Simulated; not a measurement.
**Run report: CH$_{7}$FN$_{2}$OSi, molecular dynamics**

CH$_{7}$FN$_{2}$OSi, computed with RKS CAM-B3LYP/6-31G.

One setting was made poor on purpose. It belongs to a series of runs on one base structure; here: dynamics from the start. Figures and captions count atoms from 1; the log counts them from 0 in places.

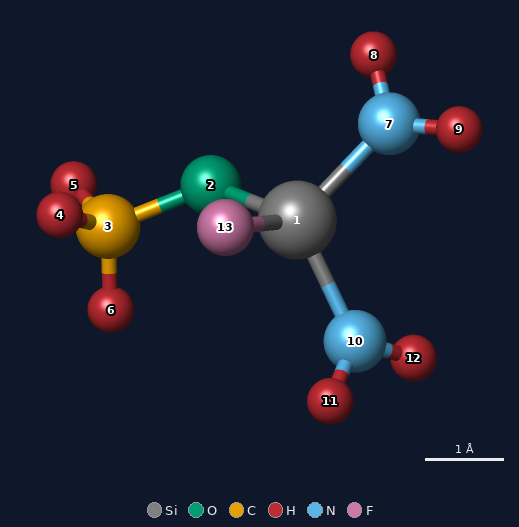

The structure as given in the input (ball-and-stick view, seen at a tilt; atoms are numbered from 1 in the order of the input).

Input
```yaml
crystal:
  periodic: [false, false, false]
  atoms:
    - { symbol: Si, position_ang: [-0.024473, 0.133078, -0.05121] }
    - { symbol: O, position_ang: [0.034917, -0.189014, 1.60973] }
    - { symbol: C, position_ang: [-1.068938, -0.49107, 2.480828] }
    - { symbol: H, position_ang: [-1.603873, -1.383033, 2.14025] }
    - { symbol: H, position_ang: [-0.657755, -0.672634, 3.473468] }
    - { symbol: H, position_ang: [-1.769406, 0.350274, 2.531756] }
    - { symbol: "N", position_ang: [1.617111, 0.029777, -0.533126] }
    - { symbol: H, position_ang: [2.297793, -0.451438, 0.031128] }
    - { symbol: H, position_ang: [1.948465, 0.366301, -1.421372] }
    - { symbol: "N", position_ang: [-0.73922, 1.597577, -0.622269] }
    - { symbol: H, position_ang: [-1.67995, 1.641275, -0.979742] }
    - { symbol: H, position_ang: [-0.25928, 2.481969, -0.575877] }
    - { symbol: F, position_ang: [-1.082091, -1.033561, -0.660163] }
basis:
  gaussian: { orbitals: "6-31G" }
hamiltonian:
  xc: cam_b3lyp
md:
  timestep: 2.0
  n_steps: 40
  ensemble: nve_milne
  temperature: 400.0
  initial_velocities: maxwell_boltzmann
  seed: 145064
```

Launched with:
```bash
dft run input.yaml --threads 1 --pin off --max-ram 2048MiB --backend cpu --events-out ev --progress --plain --runs-dir out
```

Log
```
Engine: dft, aarch64-unknown-linux-gnu
Functional definition: CAM-B3LYP
  parameter alpha = 0.19
  parameter beta = 0.46
  parameter omega = 0.33/bohr
  parameter ac = 0.81
  exchange = (1 - alpha - beta)*b88_x + beta*b88_x_sr(omega) + alpha*exact_x + beta*exact_x_lr(omega)
  correlation = (1 - ac)*vwn5_c + ac*lyp_c
995 factors; integrals over basis functions are off by at most 1.6e-4 eV
397 factors; integrals over basis functions are off by at most 3.5e-7 eV
mean field evaluation 1: about -16758.9884 eV, gradient 7.5e1 eV
mean field evaluation 2: about -16757.7181 eV, gradient 8.0e1 eV
mean field evaluation 4: about -16769.3922 eV, gradient 2.7e0 eV
mean field evaluation 8: about -16769.4467 eV, gradient 7.4e-2 eV
mean field evaluation 16: about -16769.4468 eV, gradient 2.5e-5 eV
mean field -16769.44675259 eV, -616.2658014184 hartree, gradient 2.5e-5 eV, S^2 0.000000; 0 other end points of the search recorded, 0 dependent functions left out
the calculation of the forces begins
reference -16769.44686971 eV, -616.2658057224 hartree; 29, 29 occupied and 43, 43 virtual orbitals, 995 factors
md step     0: t =     0.00 fs  T =   400.0 K  F+E_penalty+E_count = -16769.44675259 eV  E_kin = 0.568744 eV  conserved = -16768.87800859 eV  (27 SCF iters)
these checks for a lower state are left out or cut short: starts, cluster_reference, orbital_swaps, neighbouring_geometries, increment
995 factors; integrals over basis functions are off by at most 1.7e-4 eV
397 factors; integrals over basis functions are off by at most 3.5e-7 eV
mean field -16769.16789884 eV, -616.2555537322 hartree, gradient 1.5e-5 eV, S^2 0.000000; 0 other end points of the search recorded, 0 dependent functions left out
[... from here on the field's lines of each further geometry are left out, up to the last ...]
md step     1: t =     2.00 fs  T =   269.5 K  F+E_penalty+E_count = -16769.16789884 eV  E_kin = 0.383256 eV  conserved = -16768.78464329 eV  (31 SCF iters)
md step     2: t =     4.00 fs  T =   323.6 K  F+E_penalty+E_count = -16769.21322746 eV  E_kin = 0.460066 eV  conserved = -16768.75316195 eV  (29 SCF iters)
md step     3: t =     6.00 fs  T =   132.7 K  F+E_penalty+E_count = -16769.04618142 eV  E_kin = 0.188616 eV  conserved = -16768.85756568 eV  (31 SCF iters)
md step     4: t =     8.00 fs  T =   173.0 K  F+E_penalty+E_count = -16769.07506202 eV  E_kin = 0.245996 eV  conserved = -16768.82906647 eV  (31 SCF iters)
md step     5: t =    10.00 fs  T =   258.6 K  F+E_penalty+E_count = -16769.10389558 eV  E_kin = 0.367692 eV  conserved = -16768.73620407 eV  (29 SCF iters)
md step     6: t =    12.00 fs  T =   262.8 K  F+E_penalty+E_count = -16769.03012363 eV  E_kin = 0.373722 eV  conserved = -16768.65640197 eV  (31 SCF iters)
md step     7: t =    14.00 fs  T =   301.6 K  F+E_penalty+E_count = -16769.15433624 eV  E_kin = 0.428790 eV  conserved = -16768.72554644 eV  (30 SCF iters)
md step     8: t =    16.00 fs  T =   270.7 K  F+E_penalty+E_count = -16768.87700763 eV  E_kin = 0.384841 eV  conserved = -16768.49216701 eV  (29 SCF iters)
md step     9: t =    18.00 fs  T =   544.4 K  F+E_penalty+E_count = -16769.22457203 eV  E_kin = 0.774070 eV  conserved = -16768.45050249 eV  (29 SCF iters)
md step    10: t =    20.00 fs  T =   342.2 K  F+E_penalty+E_count = -16769.33389583 eV  E_kin = 0.486499 eV  conserved = -16768.84739731 eV  (31 SCF iters)
md step    11: t =    22.00 fs  T =   457.2 K  F+E_penalty+E_count = -16768.78069930 eV  E_kin = 0.650063 eV  conserved = -16768.13063667 eV  (29 SCF iters)
md step    12: t =    24.00 fs  T =   731.9 K  F+E_penalty+E_count = -16769.12568448 eV  E_kin = 1.040599 eV  conserved = -16768.08508520 eV  (30 SCF iters)
md step    13: t =    26.00 fs  T =   153.3 K  F+E_penalty+E_count = -16769.02818649 eV  E_kin = 0.217910 eV  conserved = -16768.81027678 eV  (31 SCF iters)
md step    14: t =    28.00 fs  T =   156.3 K  F+E_penalty+E_count = -16769.07969276 eV  E_kin = 0.222175 eV  conserved = -16768.85751795 eV  (30 SCF iters)
md step    15: t =    30.00 fs  T =   145.4 K  F+E_penalty+E_count = -16769.00463654 eV  E_kin = 0.206688 eV  conserved = -16768.79794816 eV  (29 SCF iters)
md step    16: t =    32.00 fs  T =   743.7 K  F+E_penalty+E_count = -16768.42483063 eV  E_kin = 1.057427 eV  conserved = -16767.36740348 eV  (30 SCF iters)
md step    17: t =    34.00 fs  T =   915.6 K  F+E_penalty+E_count = -16769.10749705 eV  E_kin = 1.301861 eV  conserved = -16767.80563583 eV  (30 SCF iters)
md step    18: t =    36.00 fs  T =   230.0 K  F+E_penalty+E_count = -16769.15912409 eV  E_kin = 0.327021 eV  conserved = -16768.83210279 eV  (27 SCF iters)
md step    19: t =    38.00 fs  T =   217.4 K  F+E_penalty+E_count = -16769.10443209 eV  E_kin = 0.309134 eV  conserved = -16768.79529763 eV  (30 SCF iters)
md step    20: t =    40.00 fs  T =   395.2 K  F+E_penalty+E_count = -16768.30175743 eV  E_kin = 0.561911 eV  conserved = -16767.73984635 eV  (30 SCF iters)
md step    21: t =    42.00 fs  T =  4351.0 K  F+E_penalty+E_count = -16766.90575268 eV  E_kin = 6.186525 eV  conserved = -16760.71922747 eV  (61 SCF iters)
md step    22: t =    44.00 fs  T =   481.8 K  F+E_penalty+E_count = -16766.96512468 eV  E_kin = 0.685036 eV  conserved = -16766.28008911 eV  (33 SCF iters)
md step    23: t =    46.00 fs  T =   160.2 K  F+E_penalty+E_count = -16766.21774618 eV  E_kin = 0.227764 eV  conserved = -16765.98998241 eV  (33 SCF iters)
md step    24: t =    48.00 fs  T =   724.4 K  F+E_penalty+E_count = -16767.03609429 eV  E_kin = 1.029990 eV  conserved = -16766.00610457 eV  (31 SCF iters)
md step    25: t =    50.00 fs  T =   543.1 K  F+E_penalty+E_count = -16763.26915755 eV  E_kin = 0.772193 eV  conserved = -16762.49696449 eV  (35 SCF iters)
md step    26: t =    52.00 fs  T = 65091.1 K  F+E_penalty+E_count = -16761.41902656 eV  E_kin = 92.550454 eV  conserved = -16668.86857267 eV  (52 SCF iters)
md step    27: t =    54.00 fs  T =  1713.4 K  F+E_penalty+E_count = -16760.85635183 eV  E_kin = 2.436284 eV  conserved = -16758.42006751 eV  (62 SCF iters)
md step    28: t =    56.00 fs  T = 25916.0 K  F+E_penalty+E_count = -16759.49916383 eV  E_kin = 36.848933 eV  conserved = -16722.65023115 eV  (73 SCF iters)
md step    29: t =    58.00 fs  T = 38437.6 K  F+E_penalty+E_count = -16759.26122005 eV  E_kin = 54.652949 eV  conserved = -16704.60827092 eV  (48 SCF iters)
md step    30: t =    60.00 fs  T =  2248.7 K  F+E_penalty+E_count = -16759.30875483 eV  E_kin = 3.197274 eV  conserved = -16756.11148113 eV  (46 SCF iters)
md step    31: t =    62.00 fs  T = 25564.7 K  F+E_penalty+E_count = -16758.96681303 eV  E_kin = 36.349451 eV  conserved = -16722.61736226 eV  (65 SCF iters)
md step    32: t =    64.00 fs  T = 37933.6 K  F+E_penalty+E_count = -16758.72600729 eV  E_kin = 53.936233 eV  conserved = -16704.78977465 eV  (49 SCF iters)
md step    33: t =    66.00 fs  T =  3241.4 K  F+E_penalty+E_count = -16757.81746939 eV  E_kin = 4.608794 eV  conserved = -16753.20867555 eV  (50 SCF iters)
md step    34: t =    68.00 fs  T = 25705.7 K  F+E_penalty+E_count = -16758.42208270 eV  E_kin = 36.549879 eV  conserved = -16721.87220323 eV  (52 SCF iters)
md step    35: t =    70.00 fs  T = 37234.9 K  F+E_penalty+E_count = -16758.30017779 eV  E_kin = 52.942859 eV  conserved = -16705.35731889 eV  (48 SCF iters)
md step    36: t =    72.00 fs  T =  2247.8 K  F+E_penalty+E_count = -16758.26973606 eV  E_kin = 3.196052 eV  conserved = -16755.07368447 eV  (44 SCF iters)
md step    37: t =    74.00 fs  T = 25698.4 K  F+E_penalty+E_count = -16755.13344701 eV  E_kin = 36.539543 eV  conserved = -16718.59390375 eV  (47 SCF iters)
md step    38: t =    76.00 fs  T = 70750.4 K  F+E_penalty+E_count = -16753.58680668 eV  E_kin = 100.597145 eV  conserved = -16652.98966150 eV  (62 SCF iters)
md step    39: t =    78.00 fs  T =  4565.3 K  F+E_penalty+E_count = -16753.02199164 eV  E_kin = 6.491168 eV  conserved = -16746.53082394 eV  (76 SCF iters)
the calculation of the forces begins
reference -16752.76900374 eV, -615.6529054529 hartree; 29, 29 occupied and 43, 43 virtual orbitals, 995 factors
995 factors; integrals over basis functions are off by at most 1.6e-4 eV
397 factors; integrals over basis functions are off by at most 5.3e-5 eV
mean field evaluation 384: about -16752.7688 eV, gradient 1.3e-2 eV
mean field -16752.76880013 eV, -615.6528979703 hartree, gradient 1.5e-5 eV, S^2 0.000000; 3 other end points of the search recorded, 0 dependent functions left out
the calculation of the forces begins
reference -16752.76900374 eV, -615.6529054529 hartree; 29, 29 occupied and 43, 43 virtual orbitals, 995 factors
md step    40: t =    80.00 fs  T = 40329.3 K  F+E_penalty+E_count = -16752.76880013 eV  E_kin = 57.342622 eV  conserved = -16695.42617852 eV  (123 SCF iters)
```

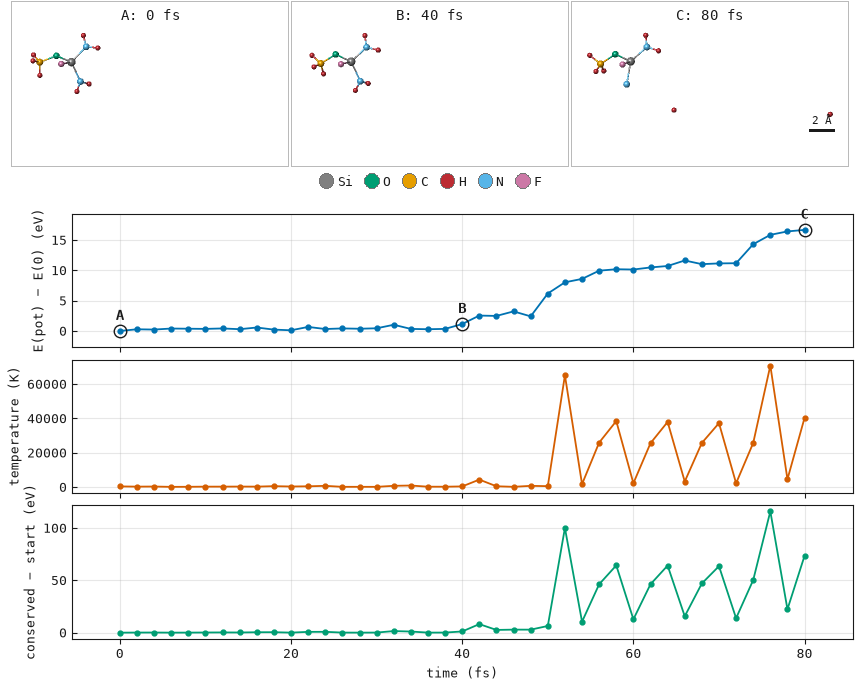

Frames of the molecular dynamics (ball-and-stick, seen at an oblique angle) above the curves, on which the letters mark them. The trajectory kept here has 41 frames over 80 fs. The temperature starts at 400 K, ranges from 133 to 70750 K and averages 19683 K over the second half. The potential energy ends 16.678 eV above its first value. The conserved quantity stays within 120 eV. After an unweighted best fit of the last frame on the first, the root-mean-square displacement is 5.21 Å, and H12 has moved furthest (17.63 Å).

```
Total energy: -16752.76900374 eV, -615.6529054529 hartree
Atom 0 at    -0.001526    -0.037173    -0.029110 Å, force    -1.013545    -0.276165     0.983552 eV/Å
Atom 1 at     0.072917    -0.328820     1.642484 Å, force     0.114956    -0.181828     0.130224 eV/Å
Atom 2 at    -1.086741    -0.263515     2.529326 Å, force    -0.520751    -1.844877     0.128637 eV/Å
Atom 3 at    -2.007659    -0.701311     2.019013 Å, force     0.961018     1.238480     0.461736 eV/Å
Atom 4 at    -0.946895    -0.961907     3.404611 Å, force     0.451694     0.845304    -0.815951 eV/Å
Atom 5 at    -1.158589     0.765468     2.883609 Å, force    -0.547531    -0.109056    -0.043926 eV/Å
Atom 6 at     1.657980     0.070901    -0.555227 Å, force    -0.646892     0.778845    -1.071932 eV/Å
Atom 7 at     2.469352    -0.218934     0.009604 Å, force    -0.890826     0.341912    -0.534846 eV/Å
Atom 8 at     1.825954     0.504212    -1.489398 Å, force     0.253830    -0.777782     1.324846 eV/Å
Atom 9 at    -1.706093     0.666623    -0.368276 Å, force     1.632432    -0.212490    -0.513815 eV/Å
Atom 10 at    -1.146252     4.238772    -2.850329 Å, force     0.008556     0.000409     0.008208 eV/Å
Atom 11 at     8.967255    19.907831    -1.415958 Å, force    -0.007231    -0.011202    -0.001024 eV/Å
Atom 12 at    -0.970137    -1.276850    -0.782056 Å, force     0.204289     0.208449    -0.055709 eV/Å
Dipole moment:     0.645411     0.321540     0.140756 e Å
```

Trajectory as extended XYZ (Å, eV, eV/Å), 8 of the 41 frames kept, from step=0 to step=40
```
13
Properties=species:S:1:pos:R:3:forces:R:3 step=0 time_fs=0.0 energy=-16769.44675 temperature=400.0
Si   -0.0245    0.1331   -0.0512   -0.0061  -0.0064   0.0039
O     0.0349   -0.1890    1.6097   -0.0125   0.0067   0.0036
C    -1.0689   -0.4911    2.4808   -0.0022  -0.0041  -0.0044
H    -1.6039   -1.3830    2.1402    0.0032   0.0087   0.0004
H    -0.6578   -0.6726    3.4735   -0.0025   0.0023  -0.0020
H    -1.7694    0.3503    2.5318    0.0138  -0.0104  -0.0023
N     1.6171    0.0298   -0.5331   -0.0018   0.0013  -0.0111
H     2.2978   -0.4514    0.0311    0.0035  -0.0017   0.0051
H     1.9485    0.3663   -1.4214    0.0001   0.0014   0.0040
N    -0.7392    1.5976   -0.6223    0.0015   0.0142  -0.0081
H    -1.6800    1.6413   -0.9797    0.0189   0.0000   0.0094
H    -0.2593    2.4820   -0.5759   -0.0160  -0.0173  -0.0015
F    -1.0821   -1.0336   -0.6602    0.0000   0.0053   0.0032
13
Properties=species:S:1:pos:R:3:forces:R:3 step=6 time_fs=12.0 energy=-16769.03012 temperature=262.8
Si   -0.0293    0.1031   -0.0869   -0.0327   1.3091   2.7538
O     0.0734   -0.2410    1.6317   -0.6525   0.0575  -0.8693
C    -1.0972   -0.4451    2.4816    0.7717  -0.6730   0.6623
H    -1.7178   -1.2845    2.1214    0.0247   0.4710  -0.1093
H    -0.7342   -0.7522    3.4968   -0.1048   0.3949  -0.8508
H    -1.6629    0.4839    2.5872   -0.1603  -0.0804  -0.1319
N     1.5881    0.0985   -0.5178    2.8899  -1.1887  -0.9500
H     2.2703   -0.4664    0.0634   -1.1039   1.2415  -1.2805
H     1.9016    0.3867   -1.4753   -0.2413  -0.4641   1.6865
N    -0.7241    1.5977   -0.5967   -0.3029   1.2456  -1.0629
H    -1.6527    1.5483   -1.0512    0.9469   0.5827   0.5474
H    -0.1977    2.5167   -0.6607   -1.1994  -1.9670   0.2202
F    -1.0755   -1.0306   -0.6503   -0.8354  -0.9291  -0.6154
13
Properties=species:S:1:pos:R:3:forces:R:3 step=11 time_fs=22.0 energy=-16768.78070 temperature=457.2
Si   -0.0335    0.1179   -0.0335    0.3033  -0.6719  -1.1966
O     0.0704   -0.2784    1.5978   -0.4155  -0.0066   0.6696
C    -1.0878   -0.4111    2.4713    0.1535   0.0129  -0.3404
H    -1.8150   -1.1057    2.0373    0.1194  -0.1325   0.1334
H    -0.7435   -0.7590    3.4459    0.0208  -0.0381  -0.1454
H    -1.5768    0.5568    2.5792   -0.0304   0.1874   0.1255
N     1.6295    0.1134   -0.5380    2.4660  -0.4118  -0.3180
H     2.3943   -0.3593    0.0665   -2.0586   1.1807  -1.5605
H     2.0011    0.4956   -1.4682   -1.0733  -0.9224   2.1831
N    -0.7447    1.5700   -0.6120    3.5206   3.8162   0.6189
H    -1.6400    1.7425   -0.9802   -1.1324  -0.0261  -0.3670
H    -0.0949    2.5179   -0.5792   -2.4321  -3.5131  -0.1171
F    -1.1050   -1.0678   -0.6690    0.5586   0.5254   0.3142
13
Properties=species:S:1:pos:R:3:forces:R:3 step=17 time_fs=34.0 energy=-16769.10750 temperature=915.6
Si   -0.0261    0.1114   -0.0206    0.2005  -0.7582  -1.9877
O     0.0466   -0.3193    1.5910    0.6144   0.2186  -0.1023
C    -1.0769   -0.3563    2.4382   -0.1346  -1.3619   2.0045
H    -1.8564   -1.0329    2.0532   -0.0488   0.4830  -0.1109
H    -0.7406   -0.8299    3.4026   -0.2867   0.5976  -0.7695
H    -1.4333    0.6489    2.6566   -0.3443   0.0683  -0.0659
N     1.6478    0.1222   -0.5378   -2.2988   0.3038   0.4145
H     2.3701   -0.2419    0.0225    0.8739  -0.4812   0.4676
H     1.8742    0.5649   -1.3956    0.4427   0.1550  -0.6363
N    -0.7404    1.5820   -0.6140   -1.3902   0.3587   0.2184
H    -1.7792    1.6803   -0.8431    2.4860   0.0082   0.4278
H    -0.1543    2.4237   -0.5449   -0.9159  -0.4095  -0.2838
F    -1.1065   -1.0804   -0.6733    0.8019   0.8177   0.4237
13
Properties=species:S:1:pos:R:3:forces:R:3 step=23 time_fs=46.0 energy=-16766.21775 temperature=160.2
Si   -0.0109    0.0788   -0.0814    0.0116   0.7878   2.3202
O     0.0524   -0.3424    1.5879   -0.5758   0.2298   0.0634
C    -1.1018   -0.3378    2.4901   -0.1393  -0.2632  -0.3965
H    -2.0027   -0.7968    1.9884    0.9743  -0.2602   0.7432
H    -0.7745   -0.8238    3.4501   -0.5856   0.2628  -1.1194
H    -1.4350    0.6849    2.6930    0.3687   0.2025   0.1871
N     1.5924    0.1447   -0.5178    0.1138   0.2927  -1.4402
H     2.3130   -0.2835   -0.0383    1.4923  -1.0493   1.3782
H     1.8909    0.5117   -1.3913    0.0387   0.4084  -0.6188
N    -0.7436    1.5411   -0.5680   -1.6597   5.9296  -1.4680
H    -1.8037    1.6245   -0.8014    2.8090   0.0168   0.5491
H    -0.1433    2.9710   -0.6746   -2.0710  -5.6313   0.5600
F    -1.0623   -1.0467   -0.6558   -0.7771  -0.9262  -0.7584
13
Properties=species:S:1:pos:R:3:forces:R:3 step=29 time_fs=58.0 energy=-16759.26122 temperature=38437.6
Si    0.0026    0.0774   -0.0576    1.8050  -2.4305   1.7560
O     0.0283   -0.3476    1.5844    0.1575   0.1136   0.1654
C    -1.1041   -0.2920    2.4883    0.0506  -2.0939   0.7114
H    -1.9974   -0.8602    2.0788    0.7175   1.2692   0.0680
H    -0.8504   -0.9181    3.4000    0.1180   0.9184  -0.9061
H    -1.2655    0.7407    2.8037   -0.4743  -0.1061  -0.1829
N     1.6474    0.1332   -0.5524   -0.9722   0.9044  -1.6789
H     2.2747   -0.3636    0.0180    1.2959  -0.4535   0.5260
H     1.9876    0.5598   -1.4402   -0.4570  -0.7091   1.4260
N    -0.9982    1.2132   -0.5336   -2.1772   4.0852  -1.3660
H    -1.7961    1.7331   -0.8357    0.0529   0.0482   0.0381
H     2.4180    7.6406   -0.8697   -0.0384  -0.0776   0.0049
F    -1.0581   -1.0653   -0.6829   -0.0782  -1.4682  -0.5619
13
Properties=species:S:1:pos:R:3:forces:R:3 step=34 time_fs=68.0 energy=-16758.42208 temperature=25705.7
Si    0.0361    0.0385    0.0055   -2.0916  -0.3487  -3.3545
O     0.0163   -0.3414    1.5927    1.0539   0.1666   0.6236
C    -1.0732   -0.2881    2.4856   -1.0408  -0.6634   1.1381
H    -2.0280   -0.6072    1.9906    0.8724  -0.4588   0.5826
H    -0.7342   -0.8873    3.3823   -0.9584   0.4994  -1.0016
H    -1.3014    0.7295    2.7966    0.3951   0.3493   0.1982
N     1.6883    0.0993   -0.5723   -0.4176  -0.8011   2.1142
H     2.4797   -0.2840   -0.0374   -0.9447   0.1777  -0.1645
H     1.9995    0.5612   -1.3773    0.0293   0.7000  -1.4157
N    -1.3408    1.0078   -0.5504    0.0619   3.5282   0.4571
H    -1.8194    1.9387   -0.8958    1.5132  -2.6650   0.5377
H     5.2609   12.9124   -1.0945   -0.0116  -0.0221   0.0011
F    -1.0583   -1.1484   -0.7336    1.5388  -0.4622   0.2837
13
Properties=species:S:1:pos:R:3:forces:R:3 step=40 time_fs=80.0 energy=-16752.76880 temperature=40329.3
Si   -0.0015   -0.0372   -0.0291   -1.0135  -0.2762   0.9836
O     0.0729   -0.3288    1.6425    0.1150  -0.1818   0.1302
C    -1.0867   -0.2635    2.5293   -0.5208  -1.8449   0.1286
H    -2.0077   -0.7013    2.0190    0.9610   1.2385   0.4617
H    -0.9469   -0.9619    3.4046    0.4517   0.8453  -0.8160
H    -1.1586    0.7655    2.8836   -0.5475  -0.1091  -0.0439
N     1.6580    0.0709   -0.5552   -0.6469   0.7788  -1.0719
H     2.4694   -0.2189    0.0096   -0.8908   0.3419  -0.5348
H     1.8260    0.5042   -1.4894    0.2538  -0.7778   1.3248
N    -1.7061    0.6666   -0.3683    1.6324  -0.2125  -0.5138
H    -1.1463    4.2388   -2.8503    0.0086   0.0004   0.0082
H     8.9673   19.9078   -1.4160   -0.0072  -0.0112  -0.0010
F    -0.9701   -1.2768   -0.7821    0.2043   0.2084  -0.0557
```

Key numbers

| quantity | value |
| --- | --- |
| outcome | finished |
| mean temperature over the second half | 19683 K |
| trajectory | 40 steps, 80 fs |
| ensemble | nve_milne |
| temperature in the input | 400.0 K |
| time step | 2.0 fs |
| potential energy (last step) | −16752.7690 eV |
| mean-field energy (last step) | −16752.7690 eV |
| largest force (length of the vector) (last step) | 1.921 eV/Å |
| hardware | 1 thread of Arm Neoverse V2, 24 GiB of memory available, shared host |
| wall time | 3.4 min |
| peak memory | 0.2 GiB |

Notes

A deliberately poor setting: time step. So short a trajectory is not equilibrated. The integration failed: the conserved energy drifts or the temperature runs away, so the later frames and the averages aren't results; the time step is too long for this system.
